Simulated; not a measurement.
# States layer by layer in 1T-ZrSSe monolayer

The density of states of 1T-ZrSSe monolayer, projected onto the atoms of each layer (r²SCAN-D4, 12 × 12 k-points in the plane). Symbols along the top name the layers, the dashed line is the valence edge. The brightest or darkest 1 % of values share one colour.

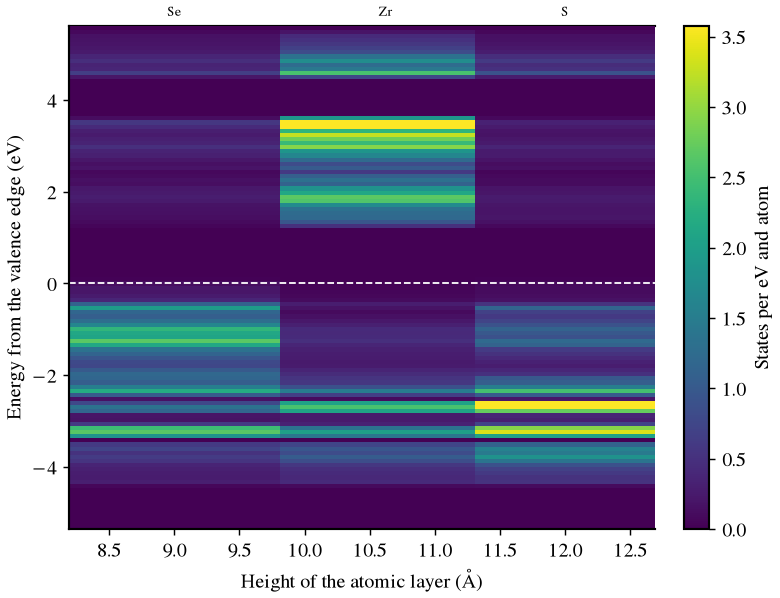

On this mesh of k-points the gap is 1.10 eV, and no layer has states in it. In the top 1 eV of the valence band the Se layer at 9.0 Å has the most states per atom (0.98 per eV), in the lowest 1 eV of the conduction band the Zr layer at 10.6 Å (1.35). The sheet is a model: the run doesn't tell whether it can be made.

Unless a measurement is named, the values are calculated.

The run (SCF, bands and DOS, r2SCAN-D4, ZrSeS, 3 atoms, k-mesh 12×12×1, cutoff 500 eV) took 21 s on 4 threads of Arm Neoverse V1, shared host.
